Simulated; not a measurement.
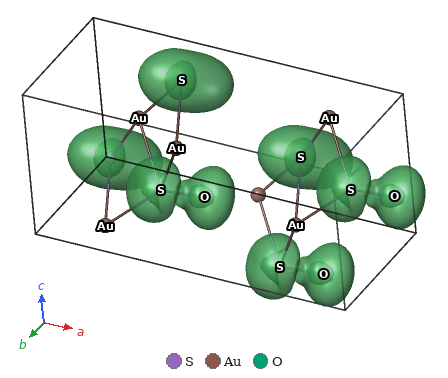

Figure. Au2S2O. Isosurface of the ELF at 0.7 (green), seen at an oblique angle. Only the valence region is drawn (cores and ρ < 0.01 e/Å³ removed). Sticks mark near contacts.

Space group Cm; a cell that goes back to a database of computed crystals (as listed there, or changed since), not necessarily the ambient phase; a generated structure, not necessarily the stable one.

Level of theory: DFT PBE, scalar-relativistic, plane waves, PAW.

In a PAW calculation such maps are meaningful between the atoms, not at the nuclei.

```
CELL_PARAMETERS angstrom
-10.40521 0.00000 -0.82983
0.00000 5.03118 0.00000
0.82317 0.00000 -4.78879
ATOMIC_POSITIONS crystal
S 0.77226 0.50000 0.69766
S 0.27226 0.00000 0.69766
S 0.79809 0.00000 0.20104
S 0.29809 0.50000 0.20104
Au 0.74864 0.00000 0.69170
Au 0.24864 0.50000 0.69170
Au 0.73330 0.50000 0.18953
Au 0.23330 0.00000 0.18953
O 0.94278 0.00000 0.23107
O 0.44278 0.50000 0.23107
```

> Identify the bonds, lone pairs and shells in this picture.

The surface consists of two regions on O in which the atom's valence shell and bonds are merged and four regions wrapped around S (the valence shell of each), counted in one cell of 10 atoms. Any copies at cell faces, edges or corners count once.

Values along some short contacts:
S–O (1.50 Å): the ELF peaks at about 0.80 between the atoms. Au–S (2.46 Å): the ELF peaks at about 0.80 in the valence shell of S, 0.8 Å from its nucleus, and drops to about 0.25 between the two atoms.

Cost: the PBE single point behind this (5 atoms in its input) needed 4.2 min on one thread of Arm Neoverse V1, with a peak memory of 0.91 GiB. The command was `dft run input.yaml --threads 1 --pin off --max-ram 2560MiB --backend cpu --events-out ev --progress --plain --runs-dir out`. The host was shared with other jobs. The program was a development build.
